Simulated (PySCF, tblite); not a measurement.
# C₃H₇NO: deprotonation

Wanted: deprotonation for C₃H₇NO (`CN(C)C=O`).

Computed with tblite 0.8.0 and PySCF 2.14.0 and routines of our own; the level stands in each step. Atoms count from 0.

## Step 1: The starting structure

12 atoms, charge 0, multiplicity 1; geometry from: start built from the parent or by distance geometry.

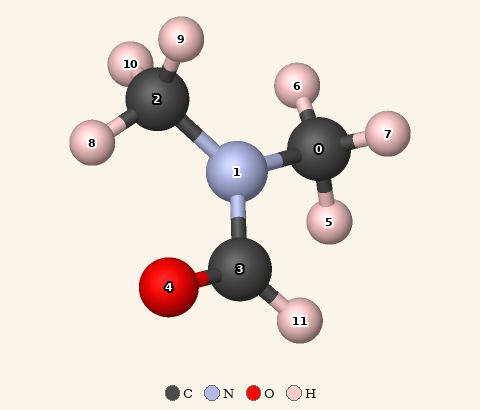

The starting geometry (carbon dark grey, nitrogen light blue, oxygen red, hydrogen pink).

## Step 2: Geometry optimisation with GFN2-xTB

Job settings and geometry (Å):

```
{"job": {"kind": "relax", "xc": "GFN2-xTB", "basis": "xTB"}, "charge": 0, "multiplicity": 1}
C      1.402500     0.131600     0.258200
N     -0.044700     0.071100    -0.062500
C     -0.833400    -1.058900     0.323000
C     -0.613300     1.191400    -0.754000
O     -1.839000     1.125000    -0.991800
H      1.570200     1.178500     0.590500
H      1.659700    -0.595000     1.034200
H      1.927600    -0.035800    -0.684600
H     -1.901300    -0.722800     0.318300
H     -0.746500    -1.908100    -0.403500
H     -0.594700    -1.385200     1.318700
H      0.015400     2.006800    -0.998500
```

The run is started by

```bash
> OMP_NUM_THREADS=1 python redox_run.py task.json out
```

The driver reads the jobs from task.json and runs them one after another.

Log:

```text
step      E/eV     max force
  0    -461.62268    5.502
  1    -461.89090    3.553
  2    -461.96821    1.667
  3    -462.01424    0.636
  4    -462.04306    0.375
  5    -462.05907    0.448
  6    -462.06643    0.276
  7    -462.07174    0.183
  8    -462.07385    0.113
  9    -462.07481    0.078
 10    -462.07590    0.085
 11    -462.07751    0.149
 12    -462.07922    0.135
 13    -462.08058    0.107
 14    -462.08168    0.113
 15    -462.08301    0.152
 16    -462.08473    0.190
 17    -462.08613    0.132
 18    -462.08690    0.070
 19    -462.08739    0.072
 20    -462.08791    0.105
 21    -462.08862    0.133
 22    -462.08948    0.120
 23    -462.09052    0.094
 24    -462.09199    0.108
 25    -462.09431    0.149
 26    -462.09736    0.205
 27    -462.10075    0.183
 28    -462.10442    0.140
 29    -462.10723    0.130
 30    -462.10926    0.133
 31    -462.11119    0.118
 32    -462.11290    0.178
 33    -462.11510    0.126
 34    -462.11745    0.089
 35    -462.11837    0.063
 36    -462.11932    0.074
 37    -462.12051    0.105
 38    -462.12229    0.131
 39    -462.12459    0.154
 40    -462.12724    0.152
 41    -462.12956    0.114
 42    -462.12744    0.211
 43    -462.13157    0.105
 44    -462.13224    0.074
 45    -462.13277    0.055
 46    -462.13330    0.037
 47    -462.13362    0.046
 48    -462.13399    0.030
 49    -462.13417    0.038
 50    -462.13434    0.039
 51    -462.13458    0.040
 52    -462.13494    0.050
 53    -462.13531    0.055
 54    -462.13564    0.048
 55    -462.13594    0.044
 56    -462.13634    0.049
 57    -462.13684    0.049
 58    -462.13728    0.055
 59    -462.13757    0.056
 60    -462.13786    0.050
 61    -462.13828    0.062
 62    -462.13879    0.066
 63    -462.13929    0.054
 64    -462.13971    0.057
 65    -462.14010    0.063
 66    -462.14044    0.074
 67    -462.14098    0.053
 68    -462.14159    0.052
 69    -462.14201    0.042
 70    -462.14225    0.045
 71    -462.14252    0.034
 72    -462.14270    0.033
 73    -462.14286    0.037
 74    -462.14305    0.037
 75    -462.14327    0.034
 76    -462.14338    0.024
 77    -462.14346    0.022
 78    -462.14352    0.020
 79    -462.14357    0.014
 80    -462.14359    0.009
```

Relaxation path: (not every step is listed)

```
step  energy from step 0 (eV)  largest force (eV/Å)
   0                   0.0000                5.5019
   1                  -0.2682                3.5527
   2                  -0.3455                1.6668
   3                  -0.3916                0.6364
   4                  -0.4204                0.3746
   5                  -0.4364                0.4481
   6                  -0.4438                0.2765
   7                  -0.4491                0.1826
   8                  -0.4512                0.1131
  14                  -0.4590                0.1129
  20                  -0.4652                0.1051
  26                  -0.4747                0.2053
  32                  -0.4902                0.1777
  38                  -0.4996                0.1310
  44                  -0.5096                0.0737
  50                  -0.5117                0.0390
  56                  -0.5137                0.0488
  62                  -0.5161                0.0662
  68                  -0.5189                0.0519
  74                  -0.5204                0.0371
  75                  -0.5206                0.0343
  76                  -0.5207                0.0238
  77                  -0.5208                0.0224
  78                  -0.5208                0.0202
  79                  -0.5209                0.0139
  80                  -0.5209                0.0090
```

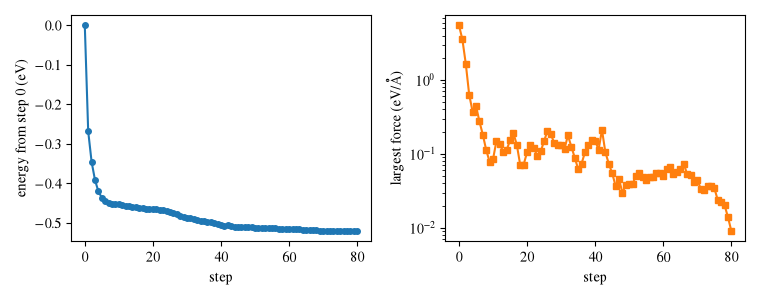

Energy and largest force along the relaxation.

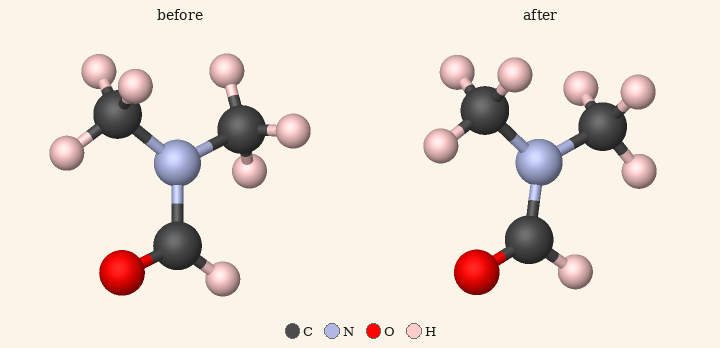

Before and after, at one scale.

Close pairs (by a distance rule), those that changed most:

```
  bond  before (Å)  after (Å)  change (Å)
 N1–C3       1.434      1.343      -0.091
C3–H11       1.058      1.107      +0.048
 C0–N1       1.484      1.437      -0.046
 C3–O4       1.250      1.208      -0.043
 C2–H8       1.120      1.088      -0.031
 C2–H9       1.121      1.093      -0.028
 C0–H5       1.111      1.088      -0.023
C2–H10       1.075      1.093      +0.018
```

The end geometry stands in the next job.

## Step 3: Vibrational analysis with GFN2-xTB

Job settings and geometry (Å):

```
{"job": {"kind": "ir", "xc": "GFN2-xTB", "basis": "xTB"}, "charge": 0, "multiplicity": 1}
C      1.341016     0.124018     0.197754
N     -0.072590     0.145330    -0.062179
C     -0.797565    -1.072948     0.208527
C     -0.715033     1.223100    -0.540531
O     -1.898190     1.288807    -0.774186
H      1.775403     1.094256    -0.036277
H      1.531440    -0.103776     1.250489
H      1.829286    -0.639534    -0.414732
H     -1.842822    -0.901940    -0.042455
H     -0.405454    -1.892929    -0.397898
H     -0.714795    -1.340764     1.264494
H     -0.028298     2.075008    -0.705060
```

Log:

```text
mode    cm-1     km/mol
  1     132.0      0.03
  2     163.1      0.17
  3     222.1      0.27
  4     296.2     12.28
  5     315.5     25.96
  6     383.6      1.59
  7     648.1      7.11
  8     881.4      8.96
  9     917.6      8.15
 10    1049.0      0.88
 11    1089.8     78.03
 12    1094.3      0.02
 13    1129.8      1.28
 14    1256.9     27.47
 15    1383.2      5.69
 16    1393.4      6.30
 17    1404.6     23.20
 18    1433.3     22.36
 19    1459.2      1.60
 20    1467.7     19.70
 21    1479.3      6.65
 22    1498.2     16.98
 23    1761.1    685.54
 24    2765.1    154.92
 25    2945.0     31.54
 26    2960.4     30.99
 27    2967.7     29.25
 28    2979.2     49.59
 29    3029.0     20.60
 30    3037.5      5.47
ZPE 260.447  H(298)-E 279.260  G(298)-E 183.967 kJ/mol  S 319.61 J/(mol K)
```

The strongest bands and the atoms that carry them (share of the mass-weighted mode):

```
cm⁻¹  km/mol                               atoms
1090    78.0  H8 21 %, H5 16 %, C3 14 %, C2 12 %
1257    27.5           N1 57 %, C0 12 %, C2 12 %
1761   685.5                    C3 63 %, O4 32 %
2765   154.9                            H11 94 %
2945    31.5                    H7 48 %, H6 43 %
2960    31.0                   H9 49 %, H10 42 %
2968    29.2                    H6 48 %, H7 43 %
2979    49.6                   H10 48 %, H9 43 %
```

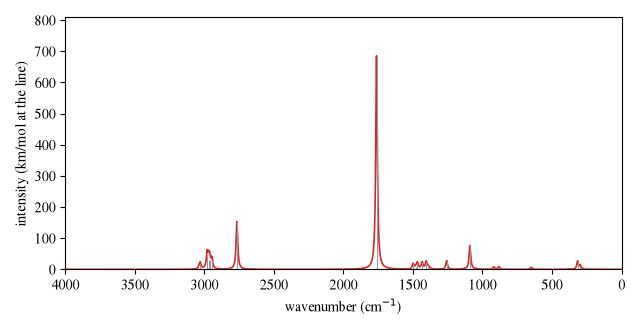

The infrared spectrum from these modes, unscaled. Lines are broadened to a width of 14 cm⁻¹ (Lorentzian).

## Step 4: Relaxing the molecule at PBE0-D3(BJ)/ma-def2-SVP

Settings changed since step 3:

```diff
@@ -1,2 +1,2 @@
-{"job": {"kind": "ir", "xc": "GFN2-xTB", "basis": "xTB"}, "charge": 0, "multiplicity": 1}
+{"job": {"xc": "PBE0", "basis": "ma-def2-SVP", "d3": "d3bj", "grid": 1, "kind": "geom"}, "charge": 0, "multiplicity": 1}
 C      1.341016     0.124018     0.197754
```

Log:

```text
step   0  E = -248.06058618  max force = 0.014271
step   1  E = -248.06143524  max force = 0.002073
step   2  E = -248.06144905  max force = 0.000111
optimisation converged
```

Run time: 14 s. Hardware: 1 thread of Arm Neoverse V2, shared host.

Along the way:

```
step  energy from step 0 (eV)  largest force component (eV/Å)
   0                   0.0000                          0.7338
   1                  -0.0231                          0.1066
   2                  -0.0235                          0.0057
```

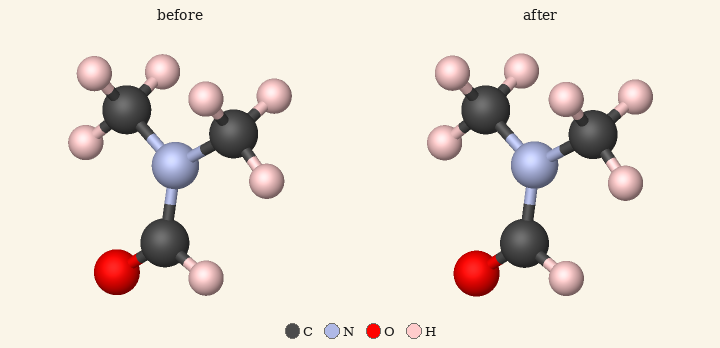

The geometry before (left) and after (right).

Distances of close pairs at the start and the end, largest changes first:

```
  bond  before (Å)  after (Å)  change (Å)
 N1–C3       1.343      1.359      +0.016
 C0–H5       1.088      1.099      +0.011
C2–H10       1.093      1.103      +0.011
 C2–H9       1.093      1.103      +0.010
 C0–H7       1.094      1.104      +0.010
 C0–H6       1.094      1.104      +0.010
C3–H11       1.107      1.116      +0.009
 C2–H8       1.088      1.097      +0.009
```

The end geometry stands in the next job.

```
                         at the end point                value
  point group (found at 0.08 Å tolerance)                   Cs
rotational constants (GHz, main isotopes)  8.991, 4.215, 2.979
                        dipole moment (D)                 4.19
```

## Step 5: Harmonic vibrations (C₃H₇NO): PBE0-D3(BJ)/ma-def2-SVP

Job settings and geometry (Å):

```
{"job": {"xc": "PBE0", "basis": "ma-def2-SVP", "d3": "d3bj", "grid": 2, "kind": "hessian"}, "charge": 0, "multiplicity": 1}
C      1.342664     0.128821     0.192587
N     -0.073395     0.129322    -0.057404
C     -0.808153    -1.080521     0.211489
C     -0.713698     1.226225    -0.539617
O     -1.899746     1.305142    -0.778732
H      1.763870     1.113217    -0.056214
H      1.560918    -0.082002     1.253602
H      1.856724    -0.631740    -0.420119
H     -1.863133    -0.908356    -0.035688
H     -0.425022    -1.916049    -0.398411
H     -0.726470    -1.361275     1.275087
H     -0.014419     2.080737    -0.700082
```

Log:

```text
coarse grid: 9752 points
cycle   1  E = -247.8986559212  dE =  6.167e-01  |g| = 7.658e-01  |ddm| = 3.561e+00
cycle   2  E = -247.3243543211  dE =  5.743e-01  |g| = 1.830e+00  |ddm| = 5.738e+00
cycle   3  E = -248.0212402544  dE = -6.969e-01  |g| = 1.044e-01  |ddm| = 4.856e+00
cycle   4  E = -248.0225871873  dE = -1.347e-03  |g| = 8.033e-02  |ddm| = 1.753e-01
cycle   5  E = -248.0240551654  dE = -1.468e-03  |g| = 1.586e-02  |ddm| = 8.196e-02
cycle   6  E = -248.0241068724  dE = -5.171e-05  |g| = 4.622e-03  |ddm| = 1.788e-02
cycle   7  E = -248.0241111802  dE = -4.308e-06  |g| = 9.400e-04  |ddm| = 5.728e-03
final grid: 93432 points
cycle   8  E = -248.0614148092  dE = -6.000e-06  |g| = 1.114e-02  |ddm| = 3.504e-02
cycle   9  E = -248.0613367700  dE =  7.804e-05  |g| = 2.251e-02  |ddm| = 3.922e-02
cycle  10  E = -248.0614405643  dE = -1.038e-04  |g| = 2.028e-03  |ddm| = 2.961e-02
cycle  11  E = -248.0614414934  dE = -9.291e-07  |g| = 1.155e-04  |ddm| = 1.989e-03
cycle  12  E = -248.0614414964  dE = -3.018e-09  |g| = 5.631e-05  |ddm| = 2.532e-04
cycle  13  E = -248.0614414972  dE = -7.522e-10  |g| = 1.365e-05  |ddm| = 8.881e-05
cycle  14  E = -248.0614414972  dE = -4.337e-11  |g| = 3.784e-06  |ddm| = 2.871e-05
converged SCF energy = -248.0614414972

mode    cm-1
  1     123.4
  2     172.5
  3     251.1
  4     321.4
  5     349.3
  6     396.0
  7     676.0
  8     903.6
  9    1023.4
 10    1077.4
 11    1103.6
 12    1115.0
 13    1167.9
 14    1320.3
 15    1412.0
 16    1414.0
 17    1442.9
 18    1446.0
 19    1450.7
 20    1472.0
 21    1478.7
 22    1534.7
 23    1827.6
 24    2978.0
 25    3031.6
 26    3039.5
 27    3106.3
 28    3116.2
 29    3160.5
 30    3188.5
ZPE 269.758  H(298)-E 288.111  G(298)-E 193.661 kJ/mol  S 316.78 J/(mol K)
```

It took 4.3 min on 1 thread of Arm Neoverse V2, shared host; peak memory 1.8 GiB.

Zero-point energy 269.76 kJ/mol (xTB gave 260.45).

## Step 6: Single point (C₃H₇NO): wB97X-D3(BJ)/ma-def2-TZVP

Geometry: PBE0-D3(BJ)/ma-def2-SVP.

Settings changed since step 5:

```diff
@@ -1,2 +1,2 @@
-{"job": {"xc": "PBE0", "basis": "ma-def2-SVP", "d3": "d3bj", "grid": 2, "kind": "hessian"}, "charge": 0, "multiplicity": 1}
+{"job": {"kind": "sp", "xc": "wB97X", "basis": "ma-def2-TZVP", "d3": "d3bj", "grid": 2}, "charge": 0, "multiplicity": 1}
 C      1.342664     0.128821     0.192587
```

Log:

```text
coarse grid: 9752 points
cycle   1  E = -248.5629999109  dE =  8.260e-01  |g| = 8.532e-01  |ddm| = 2.336e+00
cycle   2  E = -248.3963481154  dE =  1.667e-01  |g| = 1.333e+00  |ddm| = 1.818e+00
cycle   3  E = -248.7125957692  dE = -3.162e-01  |g| = 5.455e-02  |ddm| = 1.157e+00
cycle   4  E = -248.7131480724  dE = -5.523e-04  |g| = 4.299e-02  |ddm| = 7.385e-02
cycle   5  E = -248.7135024036  dE = -3.543e-04  |g| = 7.278e-03  |ddm| = 3.084e-02
cycle   6  E = -248.7135295620  dE = -2.716e-05  |g| = 2.814e-03  |ddm| = 1.726e-02
cycle   7  E = -248.7135342749  dE = -4.713e-06  |g| = 1.038e-03  |ddm| = 8.896e-03
final grid: 93432 points
cycle   8  E = -248.7026085310  dE = -3.892e-05  |g| = 4.517e-03  |ddm| = 3.567e-02
cycle   9  E = -248.7026068782  dE =  1.653e-06  |g| = 5.674e-03  |ddm| = 5.814e-03
cycle  10  E = -248.7026121828  dE = -5.305e-06  |g| = 4.715e-04  |ddm| = 3.533e-03
cycle  11  E = -248.7026122379  dE = -5.516e-08  |g| = 2.572e-04  |ddm| = 4.956e-04
cycle  12  E = -248.7026122539  dE = -1.595e-08  |g| = 5.663e-05  |ddm| = 2.442e-04
cycle  13  E = -248.7026122557  dE = -1.789e-09  |g| = 3.500e-05  |ddm| = 1.421e-04
converged SCF energy = -248.7026122557
```

It took 15 s on 1 thread of Arm Neoverse V2, shared host.

Orbitals, density, ELF and potential are computed afterwards from the orbital file.

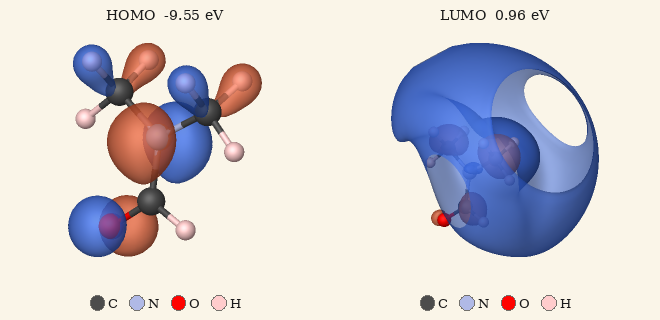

Frontier orbitals at wB97X/ma-def2-TZVP; each surface holds 70 % of the orbital's density, blue and red mark the sign. The LUMO is diffuse and is cut off by the edge of the grid.

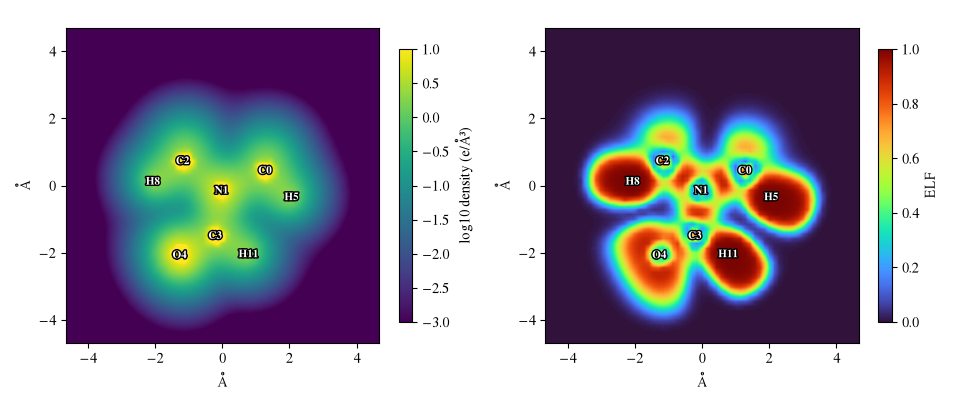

Density (left) and ELF (right) in a plane through or near 8 of the atoms.

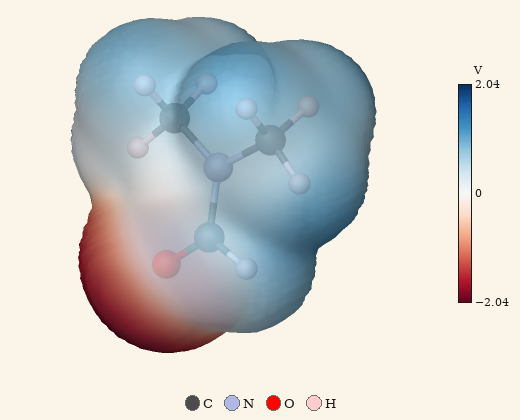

The potential that a unit positive charge feels on the 0.002 e/bohr³ surface, from -2.04 V near O4 to 1.23 V near H5.

## Step 7: Geometry optimisation with GFN2-xTB

This step treats C3H6NO−, `[CH2-]N(C)C=O`.

Job settings and geometry (Å):

```
{"job": {"kind": "relax", "xc": "GFN2-xTB", "basis": "xTB"}, "charge": -1, "multiplicity": 1}
C      1.358900     0.122700     0.187300
N     -0.084100     0.138000    -0.080400
C     -0.790700    -1.088100     0.214700
C     -0.716200     1.240800    -0.560200
O     -1.903000     1.301300    -0.767400
H      1.549900    -0.083700     1.244800
H      1.857100    -0.625900    -0.431100
H     -1.851700    -0.899300    -0.030700
H     -0.416000    -1.922900    -0.399600
H     -0.735800    -1.364000     1.280400
H     -0.021300     2.076800    -0.707000
```

Log:

```text
step      E/eV     max force
  0    -451.24347    3.551
  1    -451.38645    2.278
  2    -451.47683    0.949
  3    -451.51110    0.491
  4    -451.52195    0.209
  5    -451.52548    0.132
  6    -451.52710    0.104
  7    -451.52807    0.075
  8    -451.52868    0.061
  9    -451.52899    0.042
 10    -451.52916    0.039
 11    -451.52928    0.036
 12    -451.52939    0.030
 13    -451.52945    0.019
 14    -451.52949    0.020
 15    -451.52954    0.019
 16    -451.52961    0.026
 17    -451.52967    0.021
 18    -451.52970    0.009
 19    -451.51752    0.628
 20    -451.53048    0.374
 21    -451.53638    0.181
 22    -451.53689    0.101
 23    -451.53738    0.057
 24    -451.53756    0.041
 25    -451.53765    0.040
 26    -451.53780    0.048
 27    -451.53802    0.063
 28    -451.53843    0.088
 29    -451.53917    0.136
 30    -451.54043    0.178
 31    -451.54216    0.186
 32    -451.54456    0.169
 33    -451.54783    0.160
 34    -451.55003    0.142
 35    -451.55310    0.148
 36    -451.55437    0.225
 37    -451.55637    0.168
 38    -451.55832    0.115
 39    -451.56072    0.112
 40    -451.56366    0.169
 41    -451.56762    0.226
 42    -451.57264    0.236
 43    -451.57662    0.288
 44    -451.56901    0.623
 45    -451.58478    0.195
 46    -451.58912    0.176
 47    -451.59462    0.745
 48    -451.60608    0.129
 49    -451.61143    0.151
 50    -451.61198    0.671
 51    -451.62014    0.211
 52    -451.62369    0.206
 53    -451.63186    0.722
 54    -451.64397    0.189
 55    -451.64967    0.207
 56    -451.65262    0.632
 57    -451.66531    0.240
 58    -451.67248    0.239
 59    -451.69012    0.671
 60    -451.70401    0.190
 61    -451.71078    0.199
 62    -451.71690    0.526
 63    -451.72397    0.153
 64    -451.72644    0.095
 65    -451.72812    0.105
 66    -451.72847    0.052
 67    -451.72875    0.049
 68    -451.72894    0.037
 69    -451.72908    0.041
 70    -451.72925    0.039
 71    -451.72944    0.045
 72    -451.72967    0.037
 73    -451.72986    0.037
 74    -451.73000    0.029
 75    -451.73010    0.026
 76    -451.73019    0.024
 77    -451.73025    0.016
 78    -451.73028    0.014
 79    -451.73029    0.011
 80    -451.73031    0.009
```

The steps of the relaxation: (not every step is listed)

```
step  energy from step 0 (eV)  largest force (eV/Å)
   0                   0.0000                3.5511
   1                  -0.1430                2.2781
   2                  -0.2334                0.9488
   3                  -0.2676                0.4914
   4                  -0.2785                0.2091
   5                  -0.2820                0.1316
   6                  -0.2836                0.1043
   7                  -0.2846                0.0746
   8                  -0.2852                0.0611
  14                  -0.2860                0.0196
  20                  -0.2870                0.3738
  26                  -0.2943                0.0479
  32                  -0.3011                0.1687
  38                  -0.3148                0.1151
  44                  -0.3255                0.6226
  50                  -0.3685                0.6713
  56                  -0.4092                0.6323
  62                  -0.4734                0.5263
  68                  -0.4855                0.0374
  74                  -0.4865                0.0291
  75                  -0.4866                0.0259
  76                  -0.4867                0.0235
  77                  -0.4868                0.0164
  78                  -0.4868                0.0145
  79                  -0.4868                0.0112
  80                  -0.4868                0.0094
```

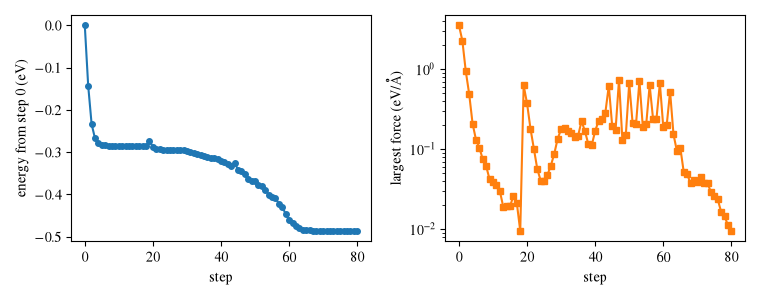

Energy and force, step by step.

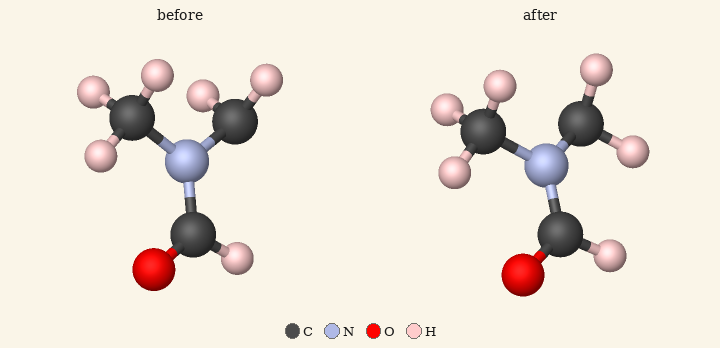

Before and after, at one scale.

Close pairs (by a distance rule), those that changed most:

```
  bond  before (Å)  after (Å)  change (Å)
 C3–O4       1.206      1.254      +0.048
 N1–C3       1.359      1.323      -0.036
 C0–N1       1.468      1.437      -0.031
 C0–H5       1.094      1.115      +0.021
 C0–H6       1.091      1.109      +0.018
 C2–H7       1.105      1.092      -0.013
C3–H10       1.097      1.109      +0.012
 C2–H9       1.102      1.094      -0.008
```

The next job starts from the end point, and lists it.

## Step 8: Vibrational analysis with GFN2-xTB

Job settings and geometry (Å):

```
{"job": {"kind": "ir", "xc": "GFN2-xTB", "basis": "xTB"}, "charge": -1, "multiplicity": 1}
C      1.290856    -0.021546     0.479161
N     -0.047558     0.032127    -0.040827
C     -0.908998    -1.049154     0.366719
C     -0.598024     1.049270    -0.682331
O     -1.814618     1.203473    -0.943890
H      1.726636    -0.998242     0.163751
H      1.882198     0.766986    -0.029601
H     -1.936907    -0.781434     0.113391
H     -0.634532    -1.976536    -0.151809
H     -0.817538    -1.219191     1.443269
H      0.140351     1.828267    -0.962617
```

Log:

```text
mode    cm-1     km/mol
  1     126.3      0.30
  2     248.0      9.44
  3     279.4     29.77
  4     305.5     29.25
  5     356.1      7.63
  6     398.5     20.73
  7     635.4      4.00
  8     813.2     22.44
  9     873.7    120.99
 10     952.4    250.84
 11    1083.5     50.59
 12    1115.1      7.47
 13    1144.7      8.30
 14    1239.2    123.69
 15    1362.1    119.89
 16    1373.6     28.58
 17    1387.1     47.60
 18    1469.3      1.73
 19    1497.1     33.54
 20    1511.2     19.96
 21    1695.2    483.28
 22    2651.8    571.70
 23    2699.9    125.60
 24    2745.1    568.12
 25    2887.1    112.46
 26    2943.1     93.14
 27    2973.7     28.04
ZPE 219.917  H(298)-E 238.097  G(298)-E 144.613 kJ/mol  S 313.55 J/(mol K)
```

The strongest bands and the atoms that carry them (share of the mass-weighted mode):

```
cm⁻¹  km/mol                                atoms
 874   121.0   C0 28 %, C2 25 %, C3 19 %, H7 12 %
 952   250.8   H6 22 %, H5 19 %, C2 15 %, C0 14 %
1239   123.7            N1 50 %, C2 12 %, H6 10 %
1362   119.9  H10 31 %, O4 21 %, C3 13 %, N1 11 %
1695   483.3            C3 60 %, N1 20 %, O4 15 %
2652   571.7                              H5 93 %
2700   125.6                    H10 84 %, H6 10 %
2745   568.1                    H6 83 %, H10 11 %
```

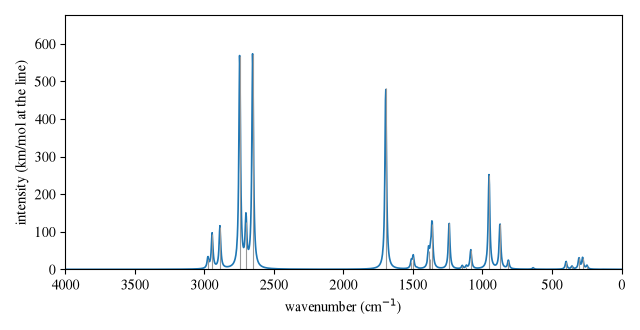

The infrared spectrum from these modes, unscaled. Lines are broadened to a width of 14 cm⁻¹ (Lorentzian).

(Continued in part 2 of 2.)
